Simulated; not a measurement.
**Single-point calculation, with input and output: Yb$_{3}$Si$_{6}$C**

- system: Yb$_{3}$Si$_{6}$C (slab, 10 atoms in the cell)
- method: DFT, PBEsol, plane waves, PAW

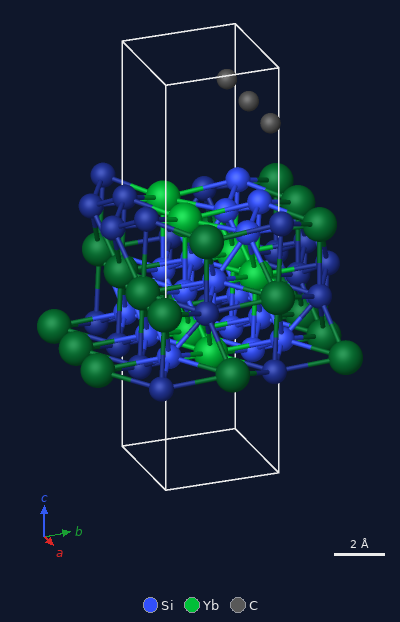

Figure 1. The input geometry (ball-and-stick view of the 2 × 1 repeat of the cell, with the vacuum cut short, seen slightly off an axis; neighbours outside the cell are drawn fainter).

## The input
```yaml
crystal:
  lattice:
    - [4.0029383292, 0.0, 0.0]
    - [-2.0014691646, 5.1530976334, 0.0]
    - [0.0, 0.0, 24.9848329924]
  atoms:
    - { symbol: Si, position: [0.4385693389, 0.8771386777, 0.3402063965] }
    - { symbol: Yb, position: [0.7262832066, 0.4525664132, 0.3573162996] }
    - { symbol: Si, position: [0.0139970743, 0.0279941487, 0.3744262027] }
    - { symbol: Si, position: [0.1648525454, 0.3297050908, 0.442865815] }
    - { symbol: Yb, position: [0.4516631135, 0.903439457, 0.4630169641] }
    - { symbol: Si, position: [0.7408204022, 0.4818931205, 0.4779577639] }
    - { symbol: Si, position: [0.8748090717, 0.7496508861, 0.5549777055] }
    - { symbol: Yb, position: [0.1655192425, 0.3306948472, 0.5623970412] }
    - { symbol: Si, position: [0.4669200393, 0.9338161063, 0.5860481315] }
    - { symbol: C, position: [0.9669200393, 0.9338161063, 0.7355527341] }
kpoints:
  mp_grid: { grid: [8, 6, 1] }
hamiltonian:
  xc: pbesol
  pseudopotentials: { kind: paw, source: jth }
scf:
  occupations: { method: gaussian, width: 0.1 }
  mixing: { preconditioner: kerker_dos }
output:
  forces: true
  eigenvalues: true
efield:
  axis: 3
  dipole_correction: true
  ramp_width: 0.04
```

Command:
```bash
dft run input.yaml --threads 4 --pin off --max-ram 10240MiB --backend cpu --events-out ev --progress --plain --runs-dir out
```

## What the program printed
```
Error: inconsistent input (hamiltonian.pseudopotentials.source, hamiltonian.xc, hamiltonian.pseudopotentials.xc_functional): this build's library has no table of `source: jth` for `kind: paw` and the PBEsol files: it has one for `kind: paw` and the PBE files, or for `kind: paw` and the LDA files. Leave `source` out
```

## Outcome

| quantity | value |
| --- | --- |
| outcome | refused by the program |
| hardware | 4 threads of Arm Neoverse V1, 24 GiB of memory available, shared host |

## Diagnosis

Settings chosen away from the usual ones: scf.mixing.preconditioner set to kerker_dos; hamiltonian.pseudopotentials set to {"kind": "paw", "source": "jth"}; basis.ecutwfc removed. The program refused the input: “inconsistent input (hamiltonian.pseudopotentials.source, hamiltonian.xc, hamiltonian.pseudopotentials.xc_functional): this build's library has no table of `source: jth` for `kind: paw` and the PBEsol files: it has one for `kind: paw` and the PBE files, or for `kind: paw` and the LDA files. Leave `source` out”

Cost: the run behind this (10 atoms in its input) lasted 0.03 s of wall time on 4 threads of Arm Neoverse V1. The machine was shared, so the time is rough. The program was a development build.
